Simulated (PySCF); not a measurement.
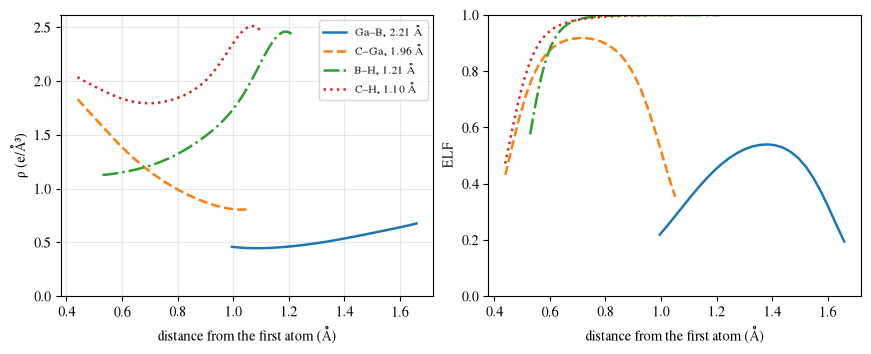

C2H10BGa. Total electron density and electron localisation function along straight lines between neighbouring atoms. The curves leave out the atomic cores.

Geometry: PBE0-D3(BJ)/def2-SVP.

Theory: PySCF, CAM-B3LYP/def2-SVPD, SCF density, gas phase.

```json
{"atom": "Ga", "x (Å)": "0.1517", "y (Å)": "-0.1494", "z (Å)": "0.1114"}
{"atom": "C", "x (Å)": "-0.3506", "y (Å)": "-0.6441", "z (Å)": "1.9360"}
{"atom": "H", "x (Å)": "-0.3087", "y (Å)": "-1.7354", "z (Å)": "2.0736"}
{"atom": "H", "x (Å)": "-1.3657", "y (Å)": "-0.2959", "z (Å)": "2.1733"}
{"atom": "H", "x (Å)": "0.3491", "y (Å)": "-0.1934", "z (Å)": "2.6577"}
{"atom": "C", "x (Å)": "1.7328", "y (Å)": "-0.5832", "z (Å)": "-0.9560"}
{"atom": "H", "x (Å)": "1.6287", "y (Å)": "-0.2090", "z (Å)": "-1.9842"}
{"atom": "H", "x (Å)": "1.8956", "y (Å)": "-1.6714", "z (Å)": "-0.9891"}
{"atom": "H", "x (Å)": "2.6305", "y (Å)": "-0.1282", "z (Å)": "-0.5087"}
{"atom": "B", "x (Å)": "-1.3142", "y (Å)": "1.1471", "z (Å)": "-0.9217"}
{"atom": "H", "x (Å)": "-2.3290", "y (Å)": "1.4869", "z (Å)": "-0.3568"}
{"atom": "H", "x (Å)": "-1.0926", "y (Å)": "1.5124", "z (Å)": "-2.0539"}
{"atom": "H", "x (Å)": "-1.3155", "y (Å)": "-0.1413", "z (Å)": "-0.9403"}
{"atom": "H", "x (Å)": "-0.3315", "y (Å)": "1.5611", "z (Å)": "-0.1981"}
```

Compare the contacts.

Answer. Ga–B (2.21 Å): ρ at the midpoint is about 0.45 e/Å³; the ELF peaks at about 0.55 in the valence shell of B, 0.8 Å from its nucleus, and is about 0.35 at the midpoint.
C–Ga (1.96 Å): ρ at the midpoint is about 0.82 e/Å³; the ELF peaks at about 0.90 in the valence shell of C, 0.7 Å from its nucleus, and is about 0.60 at the midpoint.
B–H (1.21 Å): ρ is about 1.2 e/Å³ halfway; the ELF climbs to about 1 towards the hydrogen, as it does in any bond to H: an ordinary covalent bond to hydrogen.
C–H (1.10 Å): the density is about 1.9 e/Å³ at the midpoint; the ELF climbs to about 1 towards the hydrogen; an ordinary covalent bond to hydrogen.

Timing: the TDDFT CAM-B3LYP/def2-SVPD run behind this (14 atoms in its input) took 90 s of wall time on one thread of Intel Xeon at 2.5 GHz, with a peak memory of 0.87 GiB. The host was shared with other jobs, which can slow a run.
